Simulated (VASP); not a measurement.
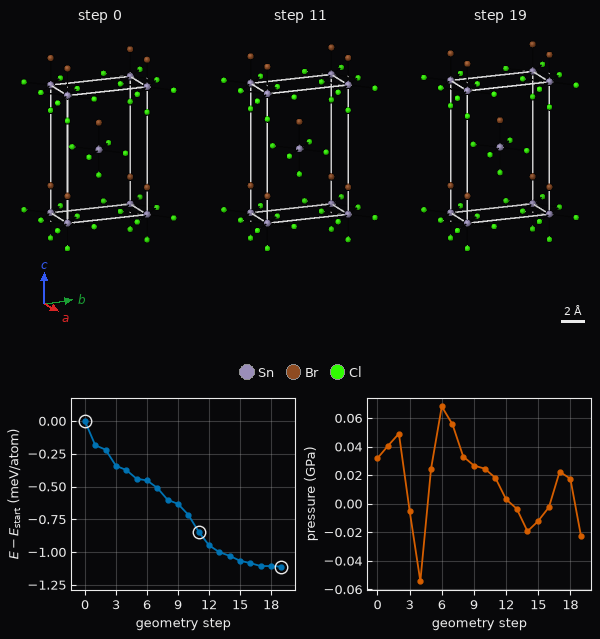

Frames of a relaxation of crystalline SnBrCl₃ (a generated structure, set up in Imm2), marked on the history of the run. A ball-and-stick model of the conventional cell (2 times the calculation's cell), seen slightly off an axis. Lengths and directions refer to the drawn axes.

The run lets cell and atoms move.

Theory: Kohn-Sham DFT of a periodic cell, PBE, VASP PAW PBE potentials, recommended in VASP.

Input
```
PREC     = Accurate       # precision mode
ENCUT    = 520            # plane-wave cutoff, eV
EDIFF    = 1E-6           # SCF threshold, eV
ISMEAR   = 0              # smearing method
SIGMA    = 0.03           # smearing width, eV
LREAL    = F              # projectors in reciprocal space
LASPH    = T              # aspherical terms in the spheres
NELM     = 120            # most SCF steps
ALGO     = Normal         # electronic algorithm
ISIF     = 3              # what is computed and relaxed
LWAVE    = F              # write WAVECAR
LCHARG   = F              # write CHGCAR
GGA      = PE             # functional
IBRION   = 2              # ionic algorithm
NSW      = 90             # ionic steps
EDIFFG   = -0.01          # ionic threshold
KPAR     = 4
```

Launched with:
```bash
cat potpaw_PBE.64/Sn_d/POTCAR potpaw_PBE.64/Br/POTCAR potpaw_PBE.64/Cl/POTCAR > POTCAR
mpirun -np 4 vasp_std > vasp.out
```

Question: What happens along the run?

Answer: The energy falls by 1.1 meV per atom in 19 geometry steps. The largest force component goes from 0.059 to 0.0085 eV/Å. The pressure goes from 0.03 to −0.02 GPa. The Br atom moves most relative to the cell: 0.093 Å along −c. By element the largest moves are Br 0.093 Å, Cl 0.086 Å, Sn 0.003 Å. The drawn cell changes as follows: a 3.868 → 3.847 Å (−0.6 %), b 7.678 → 7.914 Å (+3.1 %), c 11.762 → 12.190 Å (+3.6 %); the volume changes by +6.2 %. Some distances before and after: Cl–Sn 2.342 → 2.338 Å. The space group stays Imm2 (No. 44). From step 0 to 11: the Br atom moves most (0.04 Å), volume +2.2 %, energy −0.8 meV per atom. From step 11 to 19: a Cl atom moves most (0.06 Å), volume +3.9 %, energy −0.3 meV per atom.

```json
{"step": "0", "E − E(0), meV/atom": "0.00", "largest force component, eV/Å": "0.0594", "pressure, GPa": "0.03", "volume, Å³/atom": "34.931"}
{"step": "1", "E − E(0), meV/atom": "-0.18", "largest force component, eV/Å": "0.0366", "pressure, GPa": "0.04", "volume, Å³/atom": "34.966"}
{"step": "2", "E − E(0), meV/atom": "-0.22", "largest force component, eV/Å": "0.0593", "pressure, GPa": "0.05", "volume, Å³/atom": "34.986"}
{"step": "3", "E − E(0), meV/atom": "-0.34", "largest force component, eV/Å": "0.0421", "pressure, GPa": "0.00", "volume, Å³/atom": "35.049"}
{"step": "4", "E − E(0), meV/atom": "-0.37", "largest force component, eV/Å": "0.0507", "pressure, GPa": "-0.05", "volume, Å³/atom": "35.101"}
{"step": "5", "E − E(0), meV/atom": "-0.44", "largest force component, eV/Å": "0.0343", "pressure, GPa": "0.02", "volume, Å³/atom": "35.088"}
{"step": "6", "E − E(0), meV/atom": "-0.45", "largest force component, eV/Å": "0.0262", "pressure, GPa": "0.07", "volume, Å³/atom": "35.081"}
{"step": "7", "E − E(0), meV/atom": "-0.51", "largest force component, eV/Å": "0.0255", "pressure, GPa": "0.06", "volume, Å³/atom": "35.150"}
{"step": "8", "E − E(0), meV/atom": "-0.60", "largest force component, eV/Å": "0.0886", "pressure, GPa": "0.03", "volume, Å³/atom": "35.356"}
{"step": "9", "E − E(0), meV/atom": "-0.63", "largest force component, eV/Å": "0.0817", "pressure, GPa": "0.03", "volume, Å³/atom": "35.392"}
{"step": "10", "E − E(0), meV/atom": "-0.72", "largest force component, eV/Å": "0.0633", "pressure, GPa": "0.02", "volume, Å³/atom": "35.499"}
{"step": "11", "E − E(0), meV/atom": "-0.84", "largest force component, eV/Å": "0.0261", "pressure, GPa": "0.02", "volume, Å³/atom": "35.715"}
{"step": "12", "E − E(0), meV/atom": "-0.95", "largest force component, eV/Å": "0.0491", "pressure, GPa": "0.00", "volume, Å³/atom": "36.150"}
{"step": "13", "E − E(0), meV/atom": "-1.00", "largest force component, eV/Å": "0.0286", "pressure, GPa": "0.00", "volume, Å³/atom": "36.332"}
{"step": "14", "E − E(0), meV/atom": "-1.03", "largest force component, eV/Å": "0.0476", "pressure, GPa": "-0.02", "volume, Å³/atom": "36.634"}
{"step": "15", "E − E(0), meV/atom": "-1.07", "largest force component, eV/Å": "0.0233", "pressure, GPa": "-0.01", "volume, Å³/atom": "36.760"}
{"step": "16", "E − E(0), meV/atom": "-1.08", "largest force component, eV/Å": "0.0345", "pressure, GPa": "0.00", "volume, Å³/atom": "36.941"}
{"step": "17", "E − E(0), meV/atom": "-1.11", "largest force component, eV/Å": "0.0134", "pressure, GPa": "0.02", "volume, Å³/atom": "37.051"}
{"step": "18", "E − E(0), meV/atom": "-1.11", "largest force component, eV/Å": "0.0134", "pressure, GPa": "0.02", "volume, Å³/atom": "37.050"}
{"step": "19", "E − E(0), meV/atom": "-1.11", "largest force component, eV/Å": "0.0085", "pressure, GPa": "-0.02", "volume, Å³/atom": "37.111"}
```

Cost: the PBE cell relaxation behind this (5 atoms in its input) took 21 min of wall time on 4 MPI ranks of Intel Xeon Platinum 8488C (Sapphire Rapids). The host was shared with other jobs.
